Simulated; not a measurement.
Input

```
crystal:
  periodic: [false, false, false]
  atoms:
    - {symbol: C, position_ang: [-1.015162, -0.475604, 0.658602]}
    - {symbol: C, position_ang: [-1.095081, -1.867856, 0.503347]}
    - {symbol: C, position_ang: [-0.299228, -1.679249, -0.604471]}
    - {symbol: C, position_ang: [0.103259, -0.238086, -0.312659]}
    - {symbol: F, position_ang: [-1.792237, 0.348214, 1.205898]}
    - {symbol: H, position_ang: [-1.710684, -2.672304, 0.908272]}
    - {symbol: H, position_ang: [-0.136600, -2.296850, -1.497497]}
    - {symbol: H, position_ang: [-0.063510, 0.517669, -1.096325]}
    - {symbol: H, position_ang: [1.100572, -0.122333, 0.139046]}
basis:
  gaussian:
    orbitals: def2-TZVPD
total_charge: 1
magnetization:
  spin_polarized: false
hamiltonian:
  xc: {name: PBE0}
output: {forces: true, orbitals: {seedname: orbitals}}
```

Run with:

```sh
dft run input.yaml --threads 1 --pin off --max-ram 2610MiB --events-out events.jsonl --progress --plain --runs-dir runs
```

Geometry: PBE0-D3(BJ)/def2-SVP.

Method: isolated molecule in a Gaussian basis; Kohn-Sham density functional theory, functional PBE0.

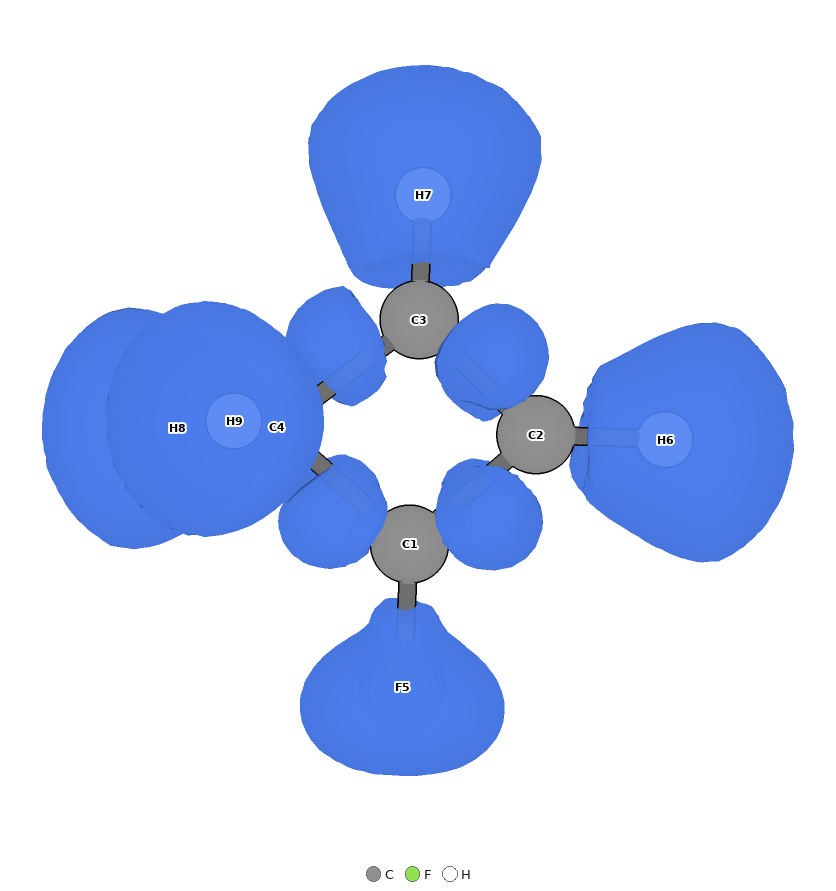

C$_{4}$H$_{4}$F (SMILES FC1=C[CH+]C1) (charge +1). Isosurface of the electron localisation function at 0.75 (blue), seen at a tilt. Core shells and regions of very low density are left out.

> Identify the bonds, lone pairs and shells in this picture.

The surface consists of four regions between bonded C–C atoms (shared pairs), four regions around hydrogen nuclei and one region on F in which the atom's valence shell and bonds are merged. Profiles from the grid: C–F (1.26 Å): the ELF peaks at about 0.85 between the atoms: a shared but strongly polarised pair. C–C (1.38 Å): the ELF peaks at about 0.90 between the atoms, as expected for localised, covalent bonding.

Time and hardware: the run behind this (9 atoms in its input) took 8.4 s of wall time on one thread of Intel Xeon Platinum 8488C (Sapphire Rapids). The host was shared, and the program was a development build.
